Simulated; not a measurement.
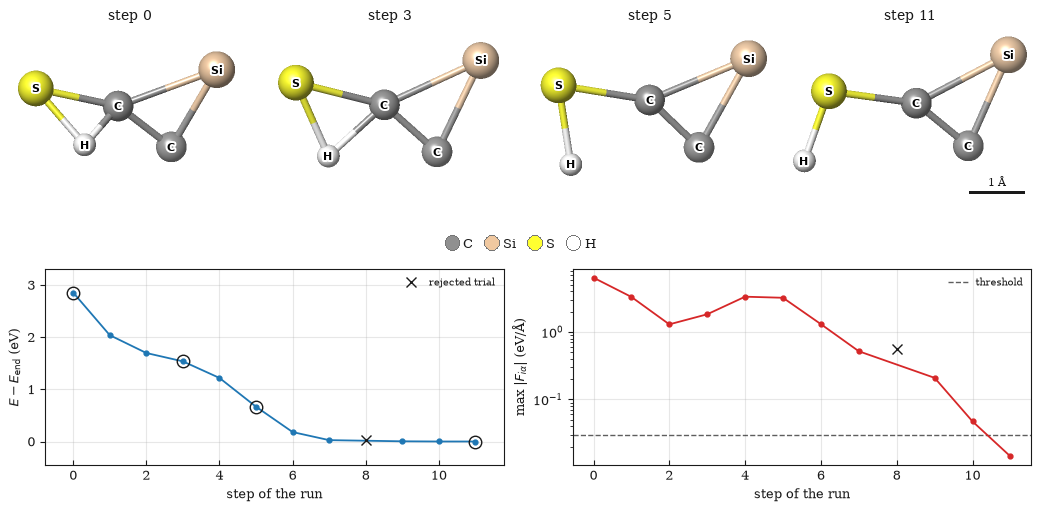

Frames of a relaxation of C₂HSSi (multiplicity 2), marked on the history of the run. A ball-and-stick model, seen at a tilt.



All numbers below come from UKS PBE-D4/def2-SVP. Settings: force threshold 0.03 eV/Å; at most 250 steps.

**What happens along the run?**

The H atom moves most after the best rigid fit: 1.15 Å. By element the largest moves are H 1.15 Å, Si 0.45 Å, C 0.34 Å, S 0.31 Å. Among the contacts that change: C–H 1.060 → 2.337 Å, C–S 1.606 → 1.713 Å, C–Si 1.768 → 1.845 Å, C–C 1.362 → 1.339 Å. Bonds break, among them: C–H (1.06 → 2.34 Å). Among the angles between lasting bonds that change: C–S–H 40.8° → 97.8°, C–C–S 154.4° → 150.3°, C–C–Si 62.1° → 65.8°. Among other motions, torsion angles change about C–S by about 50°. The energy falls by 2.855 eV in 10 accepted moves (11 points after the start). Largest force component: 6.4 eV/Å at the start, 0.014 eV/Å at the end. The line search rejected the trial step at point 8 of the run, counted from 0. From step 0 to 3: the H atom moves most (0.46 Å), energy −1.319 eV. From step 3 to 5: the H atom moves most (0.39 Å), energy −0.870 eV. From step 5 to 11: the H atom moves most (0.47 Å), energy −0.667 eV.

Timing: the run behind this (5 atoms in its input) took 20 s (wall time) on 2 threads of Arm Neoverse V1. Command: `dft run in.yaml --threads 2 --pin off --events-out ev --progress --plain --max-ram 4352MiB`. The host was shared, and the program was a development build.
